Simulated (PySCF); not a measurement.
ClH3Si···CH2S

Input

```
{"job": {"kind": "inter", "xc": "wB97M-D3(BJ)", "basis": "def2-TZVPD", "pairs": false}, "charge": 0, "multiplicity": 1, "parts": [{"atoms": "0-4", "charge": 0, "multiplicity": 1}, {"atoms": "5-8", "charge": 0, "multiplicity": 1}]}
Si     0.037239     0.353221    -0.019867
Cl     1.972438    -0.031980    -0.716247
H     -0.875584    -0.433572    -0.895985
H     -0.237200     1.805214    -0.160015
H     -0.062308    -0.113926     1.384750
C      3.410265     2.219229     1.636652
S      1.936991     2.451216     2.242904
H      3.592221     1.480248     0.844513
H      4.278889     2.790908     1.989777
```

Command:

```sh
OMP_NUM_THREADS=1 python cluster_run.py task.json out
```

Geometry: PBE0-D3(BJ)/def2-SVPD.

These are results of wB97M-D3(BJ)/def2-TZVPD, SCF density, gas phase (PySCF), not measurements.

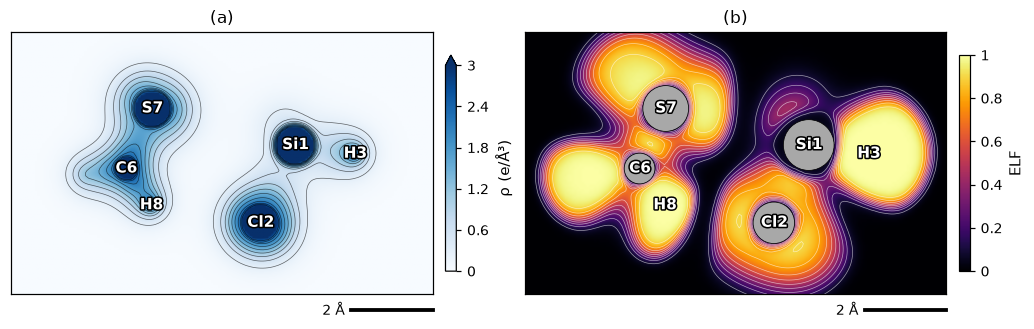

Figure 1. (a) electron density; (b) ELF on the plane of atoms Cl2, Si1 and H3. Grey discs cover the atomic cores in the ELF map.

### What does the map show?

- The section cuts through Si, Cl, H, C and S sites.
- Si1···S7 (3.62 Å): the density falls to about 0.05 e/Å³ on the way; the ELF dips to about 0.05 between them (a non-bonded, intermolecular contact).
- C–S (1.61 Å): ρ at the midpoint is about 1.7 e/Å³; the ELF peaks at about 0.90 between the atoms; a covalent bond.
- Si–Cl (2.09 Å): ρ is about 0.84 e/Å³ halfway; the ELF peaks at about 0.85 between the atoms; a polar covalent bond.
- C–H (1.10 Å): ρ at the midpoint is about 2.1 e/Å³; the ELF climbs to about 1 towards the hydrogen, as it does in any bond to H: a covalent bond by its length.
- Si–H (1.49 Å): ρ at the midpoint is about 0.82 e/Å³; the ELF climbs to about 1 towards the hydrogen.
- The ELF also peaks beside Cl2 and S7, away from the bonds: lone-pair regions.

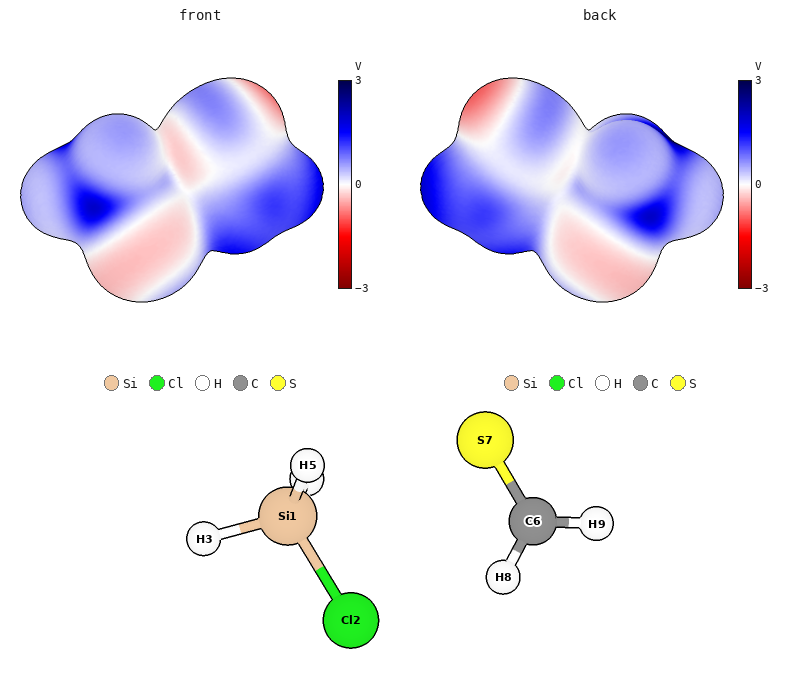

Figure 2. The molecular electrostatic potential painted on the density surface at 0.004 e/bohr³, seen from the front and from behind; the colour scale runs from red (negative) to blue (positive). The bare structure is drawn below in the same view.

### Describe the electrostatic potential map.

The most negative region (about −0.9 V) lies over S7, the most positive (about +2.5 V) over Si1. Cl2 shows a σ-hole: about +0.5 V at the tip opposite its bond, against about −0.2 V on its flanks.

The PySCF run behind this (9 atoms in its input) took 79 s of wall time on one thread of Arm Neoverse N1, with a peak memory of 0.63 GiB. The host was shared with other jobs, which can slow a run.
